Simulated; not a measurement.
# Layer-resolved density of states of N/Co(0001)

The density of states of N/Co(0001), projected onto the atoms of each layer (PBE, 6 × 6 k-points in the plane). Symbols along the top name the layers, the dashed line is the Fermi level. The brightest or darkest 1 % of values share one colour.

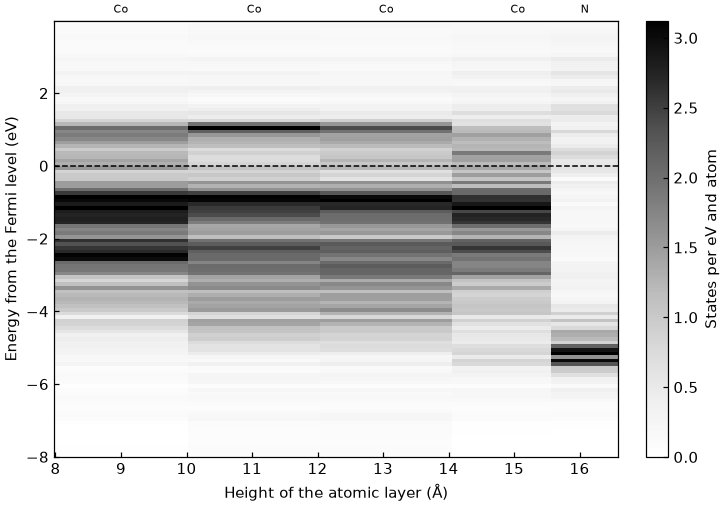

The filled N states in this window gather around −5.1 eV: 58 % of them lie within 0.75 eV of it. Within 1 eV of the Fermi level the Co layer at 9.0 Å has the most states, 1.66 per eV and atom, and the N layer at 16.1 Å (one atom a cell, where full layers have four) the fewest, 0.47. There is one N atom to 21.8 Å² of surface. N sits on the upper face alone, in fcc hollows; whether it would rather sit elsewhere isn't told here. The lower face is bare.

Values given without a source come from calculations.

Measured cost: 7.3 min on 4 threads of Arm Neoverse V1, shared host (relaxation of atoms and DOS, PBE, spin-polarised, Co16N, 17 atoms, k-mesh 6×6×1, cutoff 420 eV).
